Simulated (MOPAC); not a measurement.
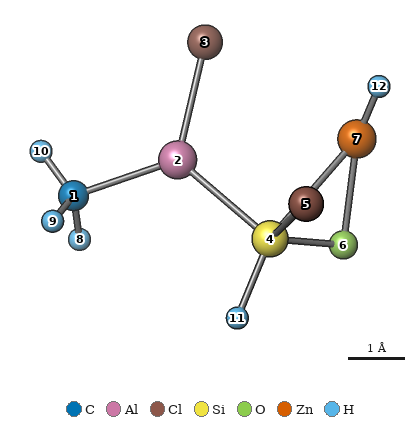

**Figure 1.** The structure as given in the input (ball-and-stick view, seen at a tilt; atoms are numbered from 1 in the order of the input). Sticks mark near contacts.

CH$_{5}$AlCl$_{2}$OSiZn: optimise calculation

The run: optimise calculation of CH$_{5}$AlCl$_{2}$OSiZn. Method and program: PM6-DH2, closed shell, dispersion DH2, COSMO solvent benzene (MOPAC 23.2.5).

The run did not end well. The geometry: force field.

## Input (calc.mop)
```
PM6-DH2 MECI DAMP=1.0 ITRY=4 CYCLES=30 EF PL ++
C.I.=(4,2) SINGLET EPS=2.27 SHIFT=300 GNORM=0.05 AUX(PRECISION=9) THREADS=1
CH5AlCl2OSiZn
[CH3][Al]([Cl])[SiH](Cl)[O][ZnH]
C     0.000000  0    0.000000  0    0.000000  0   0   0   0
Al    2.025001  1    0.000000  0    0.000000  0   1   0   0
Cl    2.193157  1  118.997710  1    0.000000  0   2   1   0
Si    2.315558  1  122.584480  1 -178.962750  1   2   1   3
Cl    2.120927  1  109.826160  1 -119.115000  1   4   2   1
O     1.689718  1  110.066660  1  125.201010  1   4   5   2
Zn    1.934925  1   87.609880  1  -63.051190  1   6   4   5
H     1.085250  1  106.440070  1  122.066510  1   1   2   3
H     1.119064  1  108.229690  1 -112.612900  1   1   8   2
H     1.044903  1  112.685200  1 -126.611430  1   1   8   9
H     1.551451  1  107.845560  1 -178.914410  1   4   6   7
H     1.095433  1  159.573050  1   97.186560  1   7   6   4
```

Hardware: 1 thread of Arm Neoverse N1, 98 GiB of memory available, shared host.

Command:
```bash
mopac calc.mop
```

## What the program printed
```
MOPAC v23.2.5
PM6-DH2 CALCULATION RESULTS

 *  PM6-DH2    - CORRECT DISPERSION AND HYDROGEN BOND TERMS USING PM6-DH2
 *  SINGLET    - SPIN STATE DEFINED AS A SINGLET
 *  C.I.=(N,M) - 2 DOUBLY FILLED LEVELS USED IN A C.I. INVOLVING 4 M.O.'S
 *  EPS=2.27   - USE COSMO IMPLICIT SOLVATION MODEL
 *  EF         - USE EF ROUTINE FOR MINIMUM SEARCH
 *  THREADS=1  - MULTI-THREADING NOT USED
 *  CYCLES=    - DO A MAXIMUM OF 30 STEPS
 *  GNORM      - EXIT WHEN GRADIENT NORM DROPS BELOW 0.050
 *  SHIFT      - A DAMPING FACTOR OF  300.00 DEFINED
 *  ITRY=      - DO A MAXIMUM OF     4 ITERATIONS FOR SCF
 *  DAMP=      - DAMP SCF OSCILLATIONS USING DAMP=  1.00
 *  AUX        - OUTPUT AUXILIARY INFORMATION
 *  MECI       - M.E.C.I. WORKING TO BE PRINTED
 *  PL         - MONITOR CONVERGENCE IN DENSITY MATRIX
PM6-DH2 MECI DAMP=1.0 ITRY=4 CYCLES=30 EF PL C.I.=(4,2) SINGLET EPS=2.27 SHIFT=300 GNORM=0.05 AUX(PRECISION=9) THREADS=1
 CH5AlCl2OSiZn
 [CH3][Al]([Cl])[SiH](Cl)[O][ZnH]
  ATOM    CHEMICAL      BOND LENGTH      BOND ANGLE     TWIST ANGLE
 NUMBER    SYMBOL       (ANGSTROMS)      (DEGREES)       (DEGREES)
   (I)                     NA:I           NB:NA:I       NC:NB:NA:I       NA    NB    NC
     1       C          0.00000000       0.0000000       0.0000000        0     0     0
     2      Al          2.02500100  *    0.0000000       0.0000000        1     0     0
     3      Cl          2.19315700  *  118.9977100  *    0.0000000        2     1     0
     4      Si          2.31555800  *  122.5844800  * -178.9627500  *     2     1     3
     5      Cl          2.12092700  *  109.8261600  * -119.1150000  *     4     2     1
     6       O          1.68971800  *  110.0666600  *  125.2010100  *     4     5     2
     7      Zn          1.93492500  *   87.6098800  *  -63.0511900  *     6     4     5
     8       H          1.08525000  *  106.4400700  *  122.0665100  *     1     2     3
     9       H          1.11906400  *  108.2296900  * -112.6129000  *     1     8     2
    10       H          1.04490300  *  112.6852000  * -126.6114300  *     1     8     9
    11       H          1.55145100  *  107.8455600  * -178.9144100  *     4     6     7
    12       H          1.09543300  *  159.5730500  *   97.1865600  *     7     6     4

          CARTESIAN COORDINATES

    NO.       ATOM           X           Y           Z

     1         C          0.0000      0.0000      0.0000
     2        Al          2.0250      0.0000      0.0000
     3        Cl          3.0882      1.9182      0.0000
     4        Si          3.2720     -1.9508     -0.0353
     5        Cl          4.4774     -2.0656      1.7060
     6         O          4.2335     -2.0993     -1.4168
     7        Zn          5.1135     -0.4612     -0.8819
     8         H         -0.3071     -0.5526     -0.8821
     9         H         -0.2929     -0.5918      0.9035
    10         H         -0.3591      0.9812      0.0061
    11         H          2.3130     -3.1695      0.0098
    12         H          5.8621      0.2044     -0.4386

           Empirical Formula: C H5 O Al Cl2 Si Zn  =    12 atoms

      MOLECULAR POINT GROUP   :   C1

 SINGLET STATE CALCULATION

      RHF CALCULATION, NO. OF DOUBLY OCCUPIED LEVELS = 19

          Geometry optimization using EF

 ALL CONVERGERS ARE NOW FORCED ON
 SHIFT=10, PULAY ON, CAMP-KING ON
 AND ITERATION COUNTER RESET

 ITERATION   1 PLS= 0.100E+01 0.000E+00 ENERGY     4362.013162 DELTAE 4262.0131620
 ITERATION   2 PLS= 0.112E+01 0.000E+00 ENERGY       78.775325 DELTAE-4283.2378374
 ITERATION   3 PLS= 0.181E+00 0.000E+00 ENERGY      -47.349634 DELTAE -126.1249586

          """""""""""""UNABLE TO ACHIEVE SELF-CONSISTENCE

          DELTAE=  -0.1261E+03     DELTAP=   0.5872E-01

 -------------------------------------------------------------------------------
 PM6-DH2 MECI DAMP=1.0 ITRY=4 CYCLES=30 EF PL C.I.=(4,2) SINGLET EPS=2.27 SHIFT=300 GNORM=0.05 AUX(PRECISION=9) THREADS=1
 CH5AlCl2OSiZn
 [CH3][Al]([Cl])[SiH](Cl)[O][ZnH]

     A FAILURE HAS OCCURRED, TREAT RESULTS WITH CAUTION!!
      ++++----**** FAILED TO ACHIEVE SCF. ****----++++

                              PM6-DH2 CALCULATION

 FOR SOME REASON THE SCF CALCULATION FAILED.

 THE RESULTS WOULD BE MEANINGLESS, SO WILL NOT BE PRINTED.
 TRY TO FIND THE REASON FOR THE FAILURE BY USING 'PL'.

 CHECK YOUR GEOMETRY AND ALSO TRY USING SHIFT OR PULAY.

 CLOSED-SHELL ORGANIC MOLECULES SHOULD HAVE GOOD SCF CONVERGENCE,
 CHECK THEIR TOTAL CHARGE WITH THE 'LEWIS' KEYWORD,
 AND CHECK THEIR PROTONATION WITH THE 'ADD-H' KEYWORD.

  ATOM    CHEMICAL      BOND LENGTH      BOND ANGLE     TWIST ANGLE
 NUMBER    SYMBOL       (ANGSTROMS)      (DEGREES)       (DEGREES)
   (I)                     NA:I           NB:NA:I       NC:NB:NA:I       NA    NB    NC
     1       C          0.00000000       0.0000000       0.0000000        0     0     0
     2      Al          2.02500100  *    0.0000000       0.0000000        1     0     0
     3      Cl          2.19315700  *  118.9977100  *    0.0000000        2     1     0
     4      Si          2.31555800  *  122.5844800  * -178.9627500  *     2     1     3
     5      Cl          2.12092700  *  109.8261600  * -119.1150000  *     4     2     1
     6       O          1.68971800  *  110.0666600  *  125.2010100  *     4     5     2
     7      Zn          1.93492500  *   87.6098800  *  -63.0511900  *     6     4     5
     8       H          1.08525000  *  106.4400700  *  122.0665100  *     1     2     3
     9       H          1.11906400  *  108.2296900  * -112.6129000  *     1     8     2
    10       H          1.04490300  *  112.6852000  * -126.6114300  *     1     8     9
    11       H          1.55145100  *  107.8455600  * -178.9144100  *     4     6     7
    12       H          1.09543300  *  159.5730500  *   97.1865600  *     7     6     4

          THE SCF CALCULATION FAILED.

          UNABLE TO ACHIEVE SELF-CONSISTENCE

 *                                                                            *
 *     Error and normal termination messages reported in this calculation     *
 *                                                                            *
 * THE SCF CALCULATION FAILED.                                                *
 * UNABLE TO ACHIEVE SELF-CONSISTENCE                                         *
 * JOB ENDED NORMALLY                                                         *
 *                                                                            *

 TOTAL JOB TIME:             0.02 SECONDS

 == MOPAC DONE ==
```

## Outcome

- outcome: not converged
- basis functions: 53
- peak memory: 0.11 GiB

## What went wrong

Some settings of this run were drawn to be unusual or wrong. The run did not converge. Its last values aren't those of a finished run. Notes on the run: THE SCF CALCULATION FAILED; UNABLE TO ACHIEVE SELF-CONSISTENCE; A FAILURE HAS OCCURRED, TREAT RESULTS WITH CAUTION!!.
